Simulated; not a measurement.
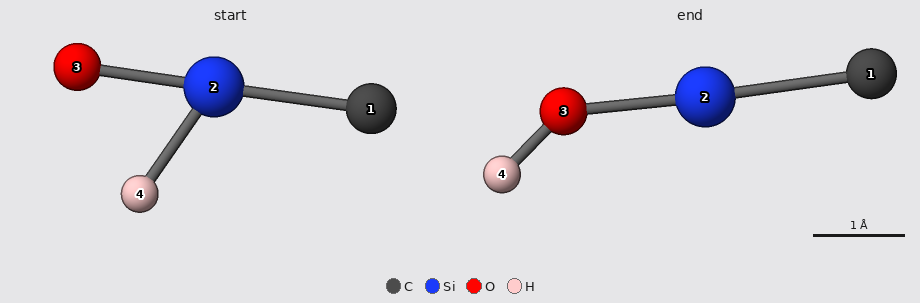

The structure of CHOSi (charge +1) before (left) and after (right) a relaxation, at one scale.

A ball-and-stick model, seen face on.

The run was meant to prepare an end point of a later path (hydrogen shift) calculation, from a guessed geometry; whether the relaxed structure still is that end point isn't judged here.

Theory: RKS PBE0-D4/def2-SVP.

Input
```yaml
crystal:
  periodic: [false, false, false]
  atoms:
    - { symbol: C, position_ang: [-1.42541, 1.25153, 1.33788] }
    - { symbol: Si, position_ang: [-0.34777, 0.29747, 0.33289] }
    - { symbol: O, position_ang: [0.58782, -0.54196, -0.5351] }
    - { symbol: H, position_ang: [0.28162, 0.98503, -0.76471] }
total_charge: 1
basis:
  gaussian: { orbitals: def2-SVP }
hamiltonian:
  xc: pbe0
  dispersion: d4
relax:
  f_tol: 0.02
  max_steps: 50
```

Launched with:
```bash
dft run input.yaml --threads 1 --pin off --max-ram 2048MiB --backend cpu --events-out ev --progress --plain --runs-dir out
```

**What changed between the two?**

Over 11 accepted moves (12 points after the start) the energy falls by 86.9 kcal/mol. The largest force component goes from 2.3 to 0.01 eV/Å. The line search rejected the trial step at point 4 of the run, counted from 0. The largest move after the best rigid fit is that of H4, 1.10 Å. Largest moves by element: H 1.10 Å, C 0.59 Å, O 0.57 Å, Si 0.36 Å. Some distances before and after: Si2–H4 1.440 → 2.400 Å, O3–H4 1.574 → 0.974 Å, C1–Si2 1.755 → 1.852 Å, Si2–O3 1.528 → 1.572 Å. New bonds form, among them: O3–H4 (1.57 → 0.97 Å). Bonds break, among them: Si2–H4 (1.44 → 2.40 Å).

The PBE0-D4/def2-SVP relaxation behind this (4 atoms in its input) needed 30 s on one thread of Arm Neoverse N1, with a peak memory of 0.13 GiB. The host was shared, so the time is rough. The program was a development build.
